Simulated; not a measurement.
## What a change does: single-point calculation on C₂H₄BSi

System: C₂H₄BSi, charge +1, SMILES C=C1B[SiH+]1.
Method of the first run: RHF-CCSD(T), frozen core/def2-TZVPP.

The geometry: displaced from PBE0-D4/def2-TZVP. Text and figures count atoms from 1; the logs count them from 0 in places.

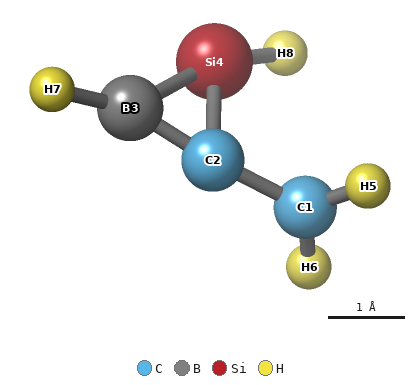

Fig. 1: The input geometry (ball-and-stick view, seen at a tilt; atoms are numbered from 1 in the order of the input). Bond lengths as drawn: B–C 1.30 Å, B–H 1.27 Å, B–Si 1.82 Å, C–C 1.44 Å, C–H 1.00 to 1.12 Å, C–Si 1.74 Å and H–Si 1.50 Å.

## Input file, the first run
```yaml
crystal:
  periodic: [false, false, false]
  atoms:
    - {symbol: C, position_ang: [-0.761759, 1.007589, -0.070097]}
    - {symbol: C, position_ang: [0.386392, 0.232270, -0.458270]}
    - {symbol: B, position_ang: [1.294157, -0.672908, -0.670905]}
    - {symbol: Si, position_ang: [0.165771, -1.041427, 0.705075]}
    - {symbol: H, position_ang: [-0.596327, 1.723939, 0.602499]}
    - {symbol: H, position_ang: [-1.783203, 0.866610, -0.506281]}
    - {symbol: H, position_ang: [2.366370, -1.003845, -1.258952]}
    - {symbol: H, position_ang: [-1.043093, -1.228825, 1.567095]}
basis:
  gaussian: {orbitals: def2-TZVPP}
total_charge: 1
correlation: {method: ccsd_t}
output: {forces: true}
```

Hardware: 2 CPU threads, shared host.

## Output (the first run)
```
Functional definition: HF
  exchange = exact_x
  correlation = 0
1120 factors; integrals over basis functions are off by at most 7.8e-4 eV
mean field evaluation 1: about -10639.1863 eV, gradient 5.3e1 eV
mean field evaluation 2: about -10639.5058 eV, gradient 5.3e1 eV
mean field evaluation 4: about -10647.6184 eV, gradient 4.8e0 eV
mean field evaluation 8: about -10647.7740 eV, gradient 6.6e-1 eV
mean field evaluation 16: about -10647.7794 eV, gradient 3.0e-6 eV
mean field -10647.77942161 eV, -391.2986764201 hartree, gradient 3.0e-6 eV, S^2 0.000000; 0 other end points of the search recorded, 0 dependent functions left out; unrestricted orbitals would lower it
8 core orbitals not correlated: weight in the atoms' cores, before any rotation towards them, 1.000 or more for the frozen orbitals, at most 0.000 for the correlated occupied ones
reference -10647.77942161 eV, -391.2986764201 hartree; 9, 9 occupied and 174, 174 virtual orbitals, 1120 factors
second order -13.94150051 eV of doubles, -0.00000000 eV of singles
cycle   1  -14.19140042 eV  change   -2.5e-1 eV  update   1.1e-1
cycle   2  -14.64101565 eV  change   -4.5e-1 eV  update   3.5e-2
cycle   3  -14.76153659 eV  change   -1.2e-1 eV  update   2.1e-2
cycle   4  -14.75111524 eV  change    1.0e-2 eV  update   6.7e-3
cycle   5  -14.75027799 eV  change    8.4e-4 eV  update   4.0e-3
cycle   6  -14.75073770 eV  change   -4.6e-4 eV  update   1.2e-3
cycle   7  -14.75016960 eV  change    5.7e-4 eV  update   4.9e-4
cycle   8  -14.75016000 eV  change    9.6e-6 eV  update   1.8e-4
cycle   9  -14.75020680 eV  change   -4.7e-5 eV  update   6.2e-5
cycle  10  -14.75016538 eV  change    4.1e-5 eV  update   2.6e-5
cycle  11  -14.75017815 eV  change   -1.3e-5 eV  update   1.0e-5
cycle  12  -14.75018165 eV  change   -3.5e-6 eV  update   4.0e-6
perturbative correction -0.83610016 eV, -0.0307261142 hartree
the calculation of the forces begins
Total energy: -10663.36570342 eV, -391.8714617120 hartree
Atom 0 at    -0.761759     1.007589    -0.070097 Å, force     1.044651    -4.467042    -3.546259 eV/Å
Atom 1 at     0.386392     0.232270    -0.458270 Å, force    -7.430066     8.621177    -0.271163 eV/Å
Atom 2 at     1.294157    -0.672908    -0.670905 Å, force     8.002273    -4.930615    -3.188818 eV/Å
Atom 3 at     0.165771    -1.041427     0.705075 Å, force    -1.911805    -2.572203     3.193057 eV/Å
Atom 4 at    -0.596327     1.723939     0.602499 Å, force     0.427125     2.903715     2.737803 eV/Å
Atom 5 at    -1.783203     0.866610    -0.506281 Å, force     1.161082    -0.008327     0.281172 eV/Å
Atom 6 at     2.366370    -1.003845    -1.258952 Å, force    -1.685185     0.336879     0.875101 eV/Å
Atom 7 at    -1.043093    -1.228825     1.567095 Å, force     0.391926     0.116417    -0.080893 eV/Å
Dipole moment:    -0.336027    -0.080401     0.352860 e Å
```

For the second run the input was changed thus:
```diff
-    - {symbol: C, position_ang: [-0.761759, 1.007589, -0.070097]}
-    - {symbol: C, position_ang: [0.386392, 0.232270, -0.458270]}
-    - {symbol: B, position_ang: [1.294157, -0.672908, -0.670905]}
-    - {symbol: Si, position_ang: [0.165771, -1.041427, 0.705075]}
-    - {symbol: H, position_ang: [-0.596327, 1.723939, 0.602499]}
-    - {symbol: H, position_ang: [-1.783203, 0.866610, -0.506281]}
-    - {symbol: H, position_ang: [2.366370, -1.003845, -1.258952]}
-    - {symbol: H, position_ang: [-1.043093, -1.228825, 1.567095]}
+    - {symbol: C, position_ang: [-0.742835, 0.950587, -0.122571]}
+    - {symbol: C, position_ang: [0.404304, 0.273273, -0.456948]}
+    - {symbol: B, position_ang: [1.396349, -0.680983, -0.696275]}
+    - {symbol: Si, position_ang: [0.173470, -1.097841, 0.696393]}
+    - {symbol: H, position_ang: [-0.722689, 1.739644, 0.632222]}
+    - {symbol: H, position_ang: [-1.779906, 0.922366, -0.587088]}
+    - {symbol: H, position_ang: [2.289530, -0.896910, -1.204426]}
+    - {symbol: H, position_ang: [-1.012444, -1.148445, 1.707712]}
```

How does the second run compare with the first run?

With the same method and basis, the second run lies 14.8 kcal/mol lower. The largest force goes from 11.384 to 4.522 eV/Å.

## Output (the second run)
```
Functional definition: HF
  exchange = exact_x
  correlation = 0
1123 factors; integrals over basis functions are off by at most 7.8e-4 eV
mean field evaluation 1: about -10640.3985 eV, gradient 5.1e1 eV
mean field evaluation 2: about -10640.7111 eV, gradient 5.1e1 eV
mean field evaluation 4: about -10648.2882 eV, gradient 4.7e0 eV
mean field evaluation 8: about -10648.4358 eV, gradient 6.0e-1 eV
mean field evaluation 16: about -10648.4398 eV, gradient 2.5e-6 eV
mean field -10648.43975654 eV, -391.3229432812 hartree, gradient 2.5e-6 eV, S^2 0.000000; 0 other end points of the search recorded, 0 dependent functions left out
8 core orbitals not correlated: weight in the atoms' cores, before any rotation towards them, 1.000 or more for the frozen orbitals, at most 0.000 for the correlated occupied ones
reference -10648.43975654 eV, -391.3229432812 hartree; 9, 9 occupied and 174, 174 virtual orbitals, 1123 factors
second order -13.91307159 eV of doubles, -0.00000000 eV of singles
cycle   1  -14.17272871 eV  change   -2.6e-1 eV  update   1.0e-1
cycle   2  -14.62853905 eV  change   -4.6e-1 eV  update   3.4e-2
cycle   3  -14.73987128 eV  change   -1.1e-1 eV  update   1.9e-2
cycle   4  -14.72982584 eV  change    1.0e-2 eV  update   6.0e-3
cycle   5  -14.72952693 eV  change    3.0e-4 eV  update   3.4e-3
cycle   6  -14.72979764 eV  change   -2.7e-4 eV  update   1.1e-3
cycle   7  -14.72928737 eV  change    5.1e-4 eV  update   4.5e-4
cycle   8  -14.72929424 eV  change   -6.9e-6 eV  update   1.8e-4
cycle   9  -14.72933358 eV  change   -3.9e-5 eV  update   5.9e-5
cycle  10  -14.72928887 eV  change    4.5e-5 eV  update   2.4e-5
cycle  11  -14.72930590 eV  change   -1.7e-5 eV  update   9.8e-6
cycle  12  -14.72930768 eV  change   -1.8e-6 eV  update   3.2e-6
perturbative correction -0.84046700 eV, -0.0308865927 hartree
the calculation of the forces begins
Total energy: -10664.00953122 eV, -391.8951219472 hartree
Atom 0 at    -0.742835     0.950587    -0.122571 Å, force    -0.720045     0.517552    -0.110905 eV/Å
Atom 1 at     0.404304     0.273273    -0.456948 Å, force    -2.430692     2.733959    -0.839122 eV/Å
Atom 2 at     1.396349    -0.680983    -0.696275 Å, force    -2.348314     0.036868     1.740797 eV/Å
Atom 3 at     0.173470    -1.097841     0.696393 Å, force    -1.248275    -1.249690     1.938960 eV/Å
Atom 4 at    -0.722689     1.739644     0.632222 Å, force     0.380317    -0.226824     0.113894 eV/Å
Atom 5 at    -1.779906     0.922366    -0.587088 Å, force     1.580733    -0.655003     0.080258 eV/Å
Atom 6 at     2.289530    -0.896910    -1.204426 Å, force     3.829019    -1.165900    -2.103358 eV/Å
Atom 7 at    -1.012444    -1.148445     1.707712 Å, force     0.957257     0.009038    -0.820524 eV/Å
Dipole moment:    -0.347064    -0.077539     0.315540 e Å
```

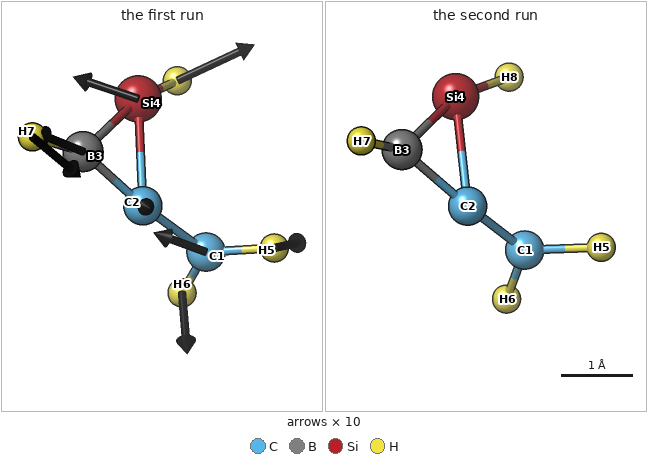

Fig. 2: The two input geometries at one scale (ball-and-stick view, seen at a tilt). The black arrows on the first give the shifts of the atoms after the best rigid fit, magnified 10 times. The atom that moves furthest after the best rigid fit is H8 (0.12 Å). Largest moves by element: H 0.12 Å, B 0.11 Å, Si 0.10 Å, C 0.08 Å. Among the contacts that change: B3–H7 1.267 → 1.050 Å, C2–B3 1.299 → 1.397 Å, C1–H5 0.996 → 1.092 Å, B3–Si4 1.817 → 1.900 Å.

## The two runs side by side

```csv
quantity,the first run,the second run
outcome,converged,converged
total energy (hartree),−391.871462,−391.895122
largest force (eV/Å),11.384,4.522
basis functions,191,191
wall time (shared host),85 s,92 s
```
